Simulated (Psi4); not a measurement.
# Single-point calculation of H$_{2}$O

System: H$_{2}$O, SMILES O.
Method: MP8/DZ, RHF, sfX2C (Psi4 1.11).

The geometry comes from this level: PBE0-D4/def2-TZVP (4 decimals).

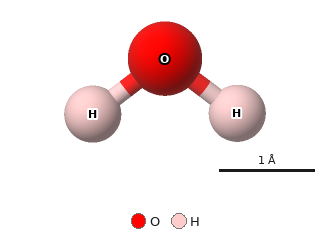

*The structure (ball-and-stick view, seen at a tilt).*

## The input (h2o.py)
```python
import psi4
from rdkit import Chem

psi4.set_memory(1600000000)
psi4.set_num_threads(1)
psi4.set_output_file('run.log', False)

rd = Chem.SDMolSupplier('h2o.sdf', removeHs=False, sanitize=False)[0]
xyz = rd.GetConformer().GetPositions()
atoms = '\n'.join(f'{a.GetSymbol()} {x:.4f} {y:.4f} {z:.4f}' for a, (x, y, z) in zip(rd.GetAtoms(), xyz))
geom = psi4.geometry('0 1\n' + atoms + '')

psi4.set_options(dict(basis='DZ', scf_type='direct', freeze_core=True, relativistic='x2c'))

e, wfn = psi4.energy("mp8", return_wfn=True)
print(f'mp8 energy: {e:.10f} Eh')
```

## File h2o.sdf
```

     RDKit          3D

  3  2  0  0  0  0  0  0  0  0999 V2000
   -0.3027    0.2002   -0.1406 O   0  0  0  0  0  0  0  0  0  0  0  0
    0.4665    0.5484    0.3153 H   0  0  0  0  0  0  0  0  0  0  0  0
   -0.1638   -0.7486   -0.1747 H   0  0  0  0  0  0  0  0  0  0  0  0
  2  1  1  0
  3  1  1  0
M  END
$$$$
```

Hardware: 1 thread of Intel Xeon @ 2.50GHz (Skylake/Cascade Lake), 16 GiB of memory available, shared host.

Launched with:
```bash
python h2o.py
```

## Output
```
h
    h
    h

    -----------------------------------------------------------------------

    Memory:     1.5 GiB
    Threads:    1
                ecpint, einsums, f̶o̶r̶t̶e̶, gauxc, gcp, g̶d̶m̶a̶, geometric, g̶p̶u̶_̶d̶f̶c̶c̶,
                i̶n̶t̶e̶g̶r̶a̶t̶o̶r̶x̶x̶, i̶p̶i̶, libefp, m̶d̶i̶, m̶p̶2̶d̶, m̶r̶c̶c̶, ooo,
                o̶p̶e̶n̶f̶e̶r̶m̶i̶o̶n̶p̶s̶i̶4̶, pcmsolver, p̶s̶i̶4̶f̶o̶c̶k̶c̶i̶, p̶s̶i̶x̶a̶s̶,
                p̶y̶e̶i̶n̶s̶u̶m̶s̶, r̶e̶s̶p̶, s̶i̶m̶i̶n̶t̶, s̶n̶s̶m̶p̶2̶,
                v̶2̶r̶d̶m̶_̶c̶a̶s̶s̶c̶f̶

Relativistic analytic gradients are not implemented yet, re-routing to finite differences.

   => Loading Basis Set <=

    Name: DZ
    Role: ORBITAL
    Keyword: BASIS

         ---------------------------------------------------------
                                   SCF
                              RHF Reference
                        1 Threads,   1525 MiB Core
         ---------------------------------------------------------

  ==> Geometry <==

    Molecular point group: cs
    Full point group: Cs

    Geometry (in Angstrom), charge = 0, multiplicity = 1:

       Center              X                  Y                   Z               Mass
    ------------   -----------------  -----------------  -----------------  -----------------
         O           -0.055925643038     0.033779815022     0.000000000000    15.994914619570
         H            0.837534416035     0.383759547066     0.000000000000     1.007825032230
         H            0.050046123072    -0.919869724792     0.000000000000     1.007825032230

  Running in cs symmetry.

  Rotational constants: A =     27.63130  B =     14.42217  C =      9.47611 [cm^-1]
  Rotational constants: A = 828365.51350  B = 432365.83576  C = 284086.65158 [MHz]
  Nuclear repulsion =    9.171300754468179

  Charge       = 0
  Multiplicity = 1
  Electrons    = 10
  Nalpha       = 5
  Nbeta        = 5

  ==> Algorithm <==

  SCF Algorithm Type is DIRECT.
  DIIS enabled.
  MOM disabled.
  Fractional occupation disabled.
  Guess Type is SAD.
  Energy threshold   = 1.00e-08
  Density threshold  = 1.00e-08
  Integral threshold = 1.00e-12

  ==> Primary Basis <==

  Basis Set: DZ
    Blend: DZ
    Number of shells: 10
    Number of basis functions: 14
    Number of Cartesian functions: 14
    Spherical Harmonics?: false
    Max angular momentum: 1

   => Loading Basis Set <=

    Name: (DZ AUX)
    Role: JKFIT
    Keyword: DF_BASIS_SCF

   => Loading Basis Set <=

    Name: (DZ AUX)
    Role: DECON
    Keyword: BASIS_RELATIVISTIC

  Starting with a DF guess...

  ==> Integral Setup <==

  DFHelper Memory: AOs need 0.000 GiB; user supplied 1.118 GiB.
  SCF_SUBTYPE=INCORE selected. In-core MEM_DF algorithm will be used.
  Using in-core AOs.

  ==> MemDFJK: Density-Fitted J/K Matrices <==

    J tasked:                   Yes
    K tasked:                   Yes
    wK tasked:                   No
    Memory [MiB]:              1144
    Algorithm:                 Core
    Schwarz Cutoff:           1E-12
    Mask sparsity (%):       0.0000
    Fitting Condition:        1E-10

   => Auxiliary Basis Set <=

  Basis Set: (DZ AUX)
    Blend: DEF2-UNIVERSAL-JKFIT
    Number of shells: 37
    Number of basis functions: 133
    Number of Cartesian functions: 133
    Spherical Harmonics?: false
    Max angular momentum: 4

 OEINTS: Using relativistic (X2C) overlap, kinetic, and potential integrals.
         ------------------------------------------------------------
         Spin-Free X2C Integrals at the One-Electron Level (SFX2C-1e)
         ------------------------------------------------------------

  ==> X2C Options <==

    Computational Basis: DZ
    X2C Basis: (DZ AUX)
    The X2C Hamiltonian will be computed in the X2C Basis

    Comparing only 12 out of 27 elements of H_Dirac

    Comparing only 2 out of 5 elements of H_Dirac

    The 1-norm of |H_X2C - H_Dirac| is: 35.621054867726

    WARNING: The X2C and Dirac Hamiltonians have substatially different eigenvalues!
             This is probably caused by the recontraction of the basis set.

  Minimum eigenvalue in the overlap matrix is 5.6060864793E-02.
  Reciprocal condition number of the overlap matrix is 1.5849777664E-02.
    Using symmetric orthogonalization.

  ==> Pre-Iterations <==

  SCF Guess: Superposition of Atomic Densities via on-the-fly atomic UHF (no occupation information).

   -------------------------
    Irrep   Nso     Nmo
   -------------------------
     A'        12      12
     A"         2       2
   -------------------------
    Total      14      14
   -------------------------

  ==> Iterations <==

                           Total Energy        Delta E     RMS |[F,P]|

   @DF-RHF iter SAD:   -75.60212529913335   -7.56021e+01   0.00000e+00
   @DF-RHF iter   1:   -75.98601552795894   -3.83890e-01   3.25701e-02 ADIIS/DIIS
   @DF-RHF iter   2:   -76.03770275131741   -5.16872e-02   1.99138e-02 ADIIS/DIIS
   @DF-RHF iter   3:   -76.05861317740795   -2.09104e-02   2.98563e-03 ADIIS/DIIS
   @DF-RHF iter   4:   -76.05928335558583   -6.70178e-04   2.72794e-04 ADIIS/DIIS
   @DF-RHF iter   5:   -76.05929442960507   -1.10740e-05   5.06760e-05 DIIS
   @DF-RHF iter   6:   -76.05929494081923   -5.11214e-07   7.80956e-06 DIIS
   @DF-RHF iter   7:   -76.05929495199916   -1.11799e-08   1.35244e-06 DIIS
   @DF-RHF iter   8:   -76.05929495236391   -3.64750e-10   2.72581e-07 DIIS
   @DF-RHF iter   9:   -76.05929495237503   -1.11129e-11   3.71034e-08 DIIS
   @DF-RHF iter  10:   -76.05929495237542   -3.97904e-13   4.32322e-09 DIIS

  DF guess converged.

  ==> DirectJK: Integral-Direct J/K Matrices <==

    J tasked:                  Yes
    K tasked:                  Yes
    wK tasked:                  No
    Integrals threads:           1
    Screening Type:           CSAM
    Screening Cutoff:        1E-12
    Incremental Fock:           No

   @RHF iter  11:   -76.05929206487102   -7.60593e+01   2.54085e-06 DIIS
   @RHF iter  12:   -76.05929206510442   -2.33399e-10   3.10043e-07 DIIS
   @RHF iter  13:   -76.05929206511361   -9.19442e-12   7.46738e-08 DIIS
   @RHF iter  14:   -76.05929206511411   -4.97380e-13   3.74824e-08 DIIS
   @RHF iter  15:   -76.05929206511432   -2.13163e-13   9.11571e-09 DIIS
  Energy and wave function converged.

  ==> Post-Iterations <==

    Orbital Energies [Eh]
    ---------------------

    Doubly Occupied:

       1Ap   -20.572335     2Ap    -1.361757     3Ap    -0.716615
       4Ap    -0.565445     1App   -0.505648

    Virtual:

       5Ap     0.217803     6Ap     0.310322     2App    0.865599
       7Ap     0.891512     8Ap     0.917104     9Ap     1.218239
      10Ap     1.233297    11Ap     1.669800    12Ap    42.851639

    Final Occupation by Irrep:
             Ap   App
    DOCC [     4,    1 ]
    NA   [     4,    1 ]
    NB   [     4,    1 ]

  @RHF Final Energy:   -76.05929206511432

   => Energetics <=

    Nuclear Repulsion Energy =              9.1713007544681791
    One-Electron Energy =                -123.0175839906210626
    Two-Electron Energy =                  37.7869911710385651
    Total Energy =                        -76.0592920651143203

Computation Completed

Properties will be evaluated at   0.000000,   0.000000,   0.000000 [a0]

Properties computed using the SCF density matrix

 Multipole Moments:

 ------------------------------------------------------------------------------------
     Multipole            Electronic (a.u.)      Nuclear  (a.u.)        Total (a.u.)
 ------------------------------------------------------------------------------------

 L = 1.  Multiply by 2.5417464519 to convert [e a0] to [Debye]
 Dipole X            :          0.0668068            0.8318109            0.8986177
 Dipole Y            :         -0.0403773           -0.5024246           -0.5428019
 Dipole Z            :          0.0000000            0.0000000            0.0000000
 Magnitude           :                                                    1.0498322

 ------------------------------------------------------------------------------------

	total time  =          1 seconds =       0.02 minutes
   => Loading Basis Set <=

    Name: (DZ AUX)
    Role: DECON
    Keyword: BASIS_RELATIVISTIC

 MINTS: Wrapper to libmints.

   Calculation information:
      Number of threads:                 1
      Number of atoms:                   3
      Number of AO shells:              10
      Number of SO shells:              10
      Number of primitives:             22
      Number of atomic orbitals:        14
      Number of basis functions:        14

      Number of irreps:                  2
      Integral cutoff                 1.00e-12
      Number of functions per irrep: [  12    2 ]

 OEINTS: Overlap, kinetic, potential, dipole, and quadrupole integrals
         stored in file 35.

      Computing two-electron integrals...done
      Computed 3033 non-zero two-electron integrals.
        Stored in file 33.

         ---------------------------------------------------------
                          Configuration Interaction
                            (a 'D E T C I' module)

         ---------------------------------------------------------

   ==> Parameters <==

    EX LEVEL       =        8      H0 BLOCKSIZE  =        1
    VAL EX LEVEL   =        0      H0 GUESS SIZE =        1
    H0COUPLINGSIZE =        0      H0 COUPLING   =       NO
    MAXITER        =       24      NUM PRINT     =       20
    NUM ROOTS      =        1      ICORE         =        1
    PRINT LVL      =        1      FCI           =      YES
    R CONV         = 1.00e-04      MIXED         =      YES
    E CONV         = 1.00e-06      MIXED4        =      YES
    R4S            =       NO      REPL OTF      =       NO
    DIAG METHOD    =      SEM      FOLLOW ROOT   =        0
    PRECONDITIONER = DAVIDSON      UPDATE        = DAVIDSON
    S              =   0.0000      Ms0           =      YES
    GUESS VECTOR   =     UNIT      OPENTYPE      =     NONE
    COLLAPSE SIZE  =        1      HD AVG        = ORB_ENER
MPN options:
    MPN            =      YES      MPN SCHMIDT   =       NO
    ZAPTN          =       NO      MPN WIGNER    =      YES
    PERT Z         =   1.0000
    MAX NUM VECS   =        5      REF SYM       =     AUTO
    IOPEN        =       NO

    EX ALLOW       =  1  1  1  1  1  1  1  1
    STATE AVERAGE  =  0(1.00)

   ==> CI Orbital and Space information <==

   ------------------------------------------
               Space    Total    A'    A"
   ------------------------------------------
                 Nso       14    12     2
                 Nmo       14    12     2
               Ndocc        5     4     1
               Nsocc        0     0     0
   ------------------------------------------
                 CI Spaces
   ------------------------------------------
        Dropped DOCC        1     1     0
              Active       13    11     2
        Dropped UOCC        0     0     0
   ------------------------------------------

   ==> Setting up CI strings <==

    There are 715 alpha and 715 beta strings
    The CI space requires 257125 (2.57E+05) determinants and 41 blocks

   ==> Transforming CI integrals <==

	Presorting SO-basis two-electron integrals.
	Sorting File: SO Ints (nn|nn) nbuckets = 1
	Constructing frozen core operators
	Starting first half-transformation.
	Sorting half-transformed integrals.
	First half integral transformation complete.
	Starting second half-transformation.
	Two-electron integral transformation complete.

   ==> Starting MPn CI Computation <==

 orb_energy[0] = -20.572335
   CalcInfo_->escf =       -76.059292065114320
   CalcInfo_->e0   =       -47.443601838795601
   CalcInfo_->enuc =         9.171300754468179
   CalcInfo_->e1   =       -37.786990980786896

   n         Corr. Energy                  E(MPn)               n         Corr. Energy                  E(MPn)

   0          0.000000000000000       -38.272301084327424
   1        -37.786990980786896       -76.059292065114320
   1        -37.786990980786982       -76.059292065114406
   2         -0.125376174601833       -76.184668239716160       2        -0.125376174601833       -76.184668239716160
                                                                3        -0.001082125667675       -76.185750365383839
   3         -0.001082125667675       -76.185750365383839       4        -0.005930036063124       -76.191680401446959
                                                                5        -0.000196684689466       -76.191877086136429
   4         -0.005930036063124       -76.191680401446959       6        -0.000689897079167       -76.192566983215599
                                                                7         0.000046489747123       -76.192520493468479
   5         -0.000196684689466       -76.191877086136429       8        -0.000122894745280       -76.192643388213753
                                                                9         0.000017469762746       -76.192625918451014

    MP8 energy saved

    EMPn = -76.1926433882138

   ==> Energetics <==

    SCF energy =          -76.059292065114320
    Total MP energy =     -76.192643388213753

		 "A good bug is a dead bug"

			 - Starship Troopers

		 "I didn't write FORTRAN.  That's the problem."
```

## Standard output
```
mp8 energy: -76.1926433882 Eh
```

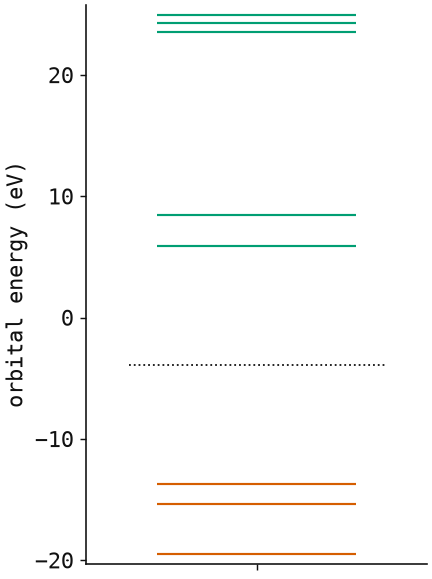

*Orbital energies near the frontier (SCF reference); the dotted line parts filled from empty levels, and levels within 0.02 eV of each other stand side by side.*

Highest filled −13.76 eV, lowest empty 5.93 eV, 19.69 eV apart.

## Results in brief

- outcome: converged
- total energy: −76.192643 hartree
- SCF energy: −76.059292 hartree
- MP2 energy: −76.184668 hartree
- correlation energy: −0.133351 hartree
- basis functions: 14
- HOMO of the SCF reference: −13.76 eV
- LUMO of the SCF reference: 5.93 eV
- wall time: 2.9 s
- peak memory: 0.22 GiB
